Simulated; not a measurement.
# OsF2: one candidate structure

Where does OsF2 go from the start given, cadmium chloride type (R-3m, No. 166)?

Program: an electronic-structure code. Level of theory: DFT PBE, scalar-relativistic, plane waves, PAW. These are calculated values, not measurements.

### Step 1. The structure to begin with

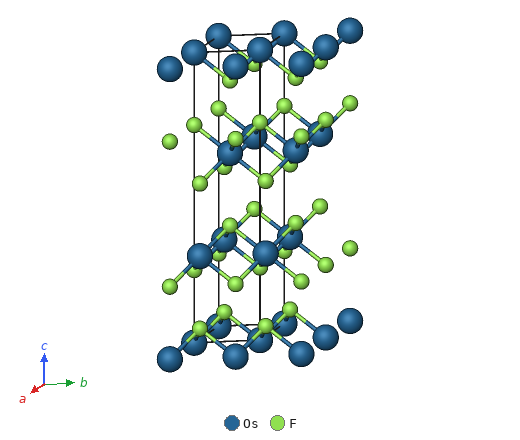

The starting structure, seen slightly off an axis (osmium blue, fluorine green). 2×2×1 cells are drawn. Atoms on the faces are drawn again on the opposite ones. The cell drawn here is the conventional one.

Coordinates:

```cif
data_structure
_symmetry_space_group_name_H-M 'P 1'
_symmetry_Int_Tables_number 1
_cell_length_a 4.8691
_cell_length_b 4.8691
_cell_length_c 4.8691
_cell_angle_alpha 36.030
_cell_angle_beta 36.030
_cell_angle_gamma 36.030
_cell_volume 35.72
loop_
_atom_site_label
_atom_site_type_symbol
_atom_site_fract_x
_atom_site_fract_y
_atom_site_fract_z
_atom_site_occupancy
Os1 Os 0.00000 0.00000 0.00000 1
F1 F 0.75000 0.75000 0.75000 1
F2 F 0.25000 0.25000 0.25000 1
```

### Step 2. A first look at the start

input.yaml reads:

```yaml
crystal:
  lattice:
    - [1.5058406459, 0.8693975023, 4.5480239641]
    - [-1.5058406459, 0.8693975023, 4.5480239641]
    - [0.0, -1.7387950046, 4.5480239641]
  atoms:
    - { symbol: Os, position: [0.0, 0.0, 0.0], spin: 1.0 }
    - { symbol: F, position: [0.75, 0.75, 0.75] }
    - { symbol: F, position: [0.25, 0.25, 0.25] }
basis:
  ecutwfc: 420
kpoints:
  mp_grid: { grid: [6, 6, 6] }
hamiltonian:
  xc: pbe
scf:
  occupations: { method: gaussian, width: 0.1 }
  lower_state_search: "off"
output:
  forces: true
  stress: true
  eigenvalues: true
  populations: true
magnetization:
  spin_polarized: true
```

Started as:

```sh
dft run input.yaml --threads 1 --pin off --max-ram 2560MiB --backend cpu --events-out ev --progress --plain --runs-dir out
```

Output, cut to the lines that bear on the results:

```text
[...]
SCF converged after 16 iterations
Magnetization: 0.0000 μB (15.0000 up, 15.0000 down)
Absolute magnetization: 0.0000 μB (∫|ρ↑−ρ↓|, with the PAW one-centre terms)
Spin contamination: 0.0000 ħ² per cell (⟨S²⟩ above its minimum at these occupations)
Per-site moments (μB) at R_I (Å): [(1.919050006728565e-6, 0.8569870607869997), (-1.3675051818086388e-8, 0.8569870607869997), (-1.3675051696968537e-8, 0.8569870607869999)]
Free energy (F): -12995.518627 eV
[...]
E sigma→0 (E₀):  -12995.516080 eV
Entropy (-TS):   -0.005093 eV (-1.698 meV/atom)
Fermi energy:    13.819535 eV
[...]
--- Forces (eV/Å), atoms counted from 1 ---
  atom   1  Os     0.00000000    -0.00000000     0.00000000
[...]
  atom   3  F      0.00000000    -0.00000000    -1.20991239
[...]
--- Stress (GPa, compression-positive) ---
       28.889926       0.000000       0.000000
        0.000000      28.889926       0.000000
        0.000000       0.000000      16.616965
  P = ⅓ Tr σ = 24.7989 GPa (247.989 kbar)
--- Band table (eV; the first three rows and the last of 64) ---
  k-point 0 ↑: bands = ["-72.7133", "-32.2868", "-32.1928", "-32.1928", "-14.0733", "-13.1562", "2.8595", "3.9311", "3.9311", "5.8779", "5.8779", "6.2868", "11.7679", "11.7679", "12.3483", "12.9384", "14.8423", "14.8423", "19.4282", "23.9340"]
[...]
--- Löwdin populations: 3 sites ---
  site symbol       q [e]    m [muB]
     0     Os     15.1541     0.0000
     1      F      7.3773    -0.0000
     2      F      7.3773    -0.0000
  spilling = 0.003042 (of n_electrons = 30.000000)
```

Run time: 4.2 s. Hardware: 1 thread of Intel Xeon Platinum 8375C at 2.90GHz (Ice Lake), shared host; peak memory 0.36 GiB.

Site by site:

| atom | Löwdin electrons |
| --- | --- |
| Os1 | 15.15 |
| F2 | 7.38 |
| F3 | 7.38 |

Read-out: pressure 24.8 GPa, largest force 1.21 eV/Å, gap on this mesh none (metal). With stress or forces this large, a rough relaxation on a coarse mesh goes ahead of the careful one.

(Part 1 of 3 ends here.)
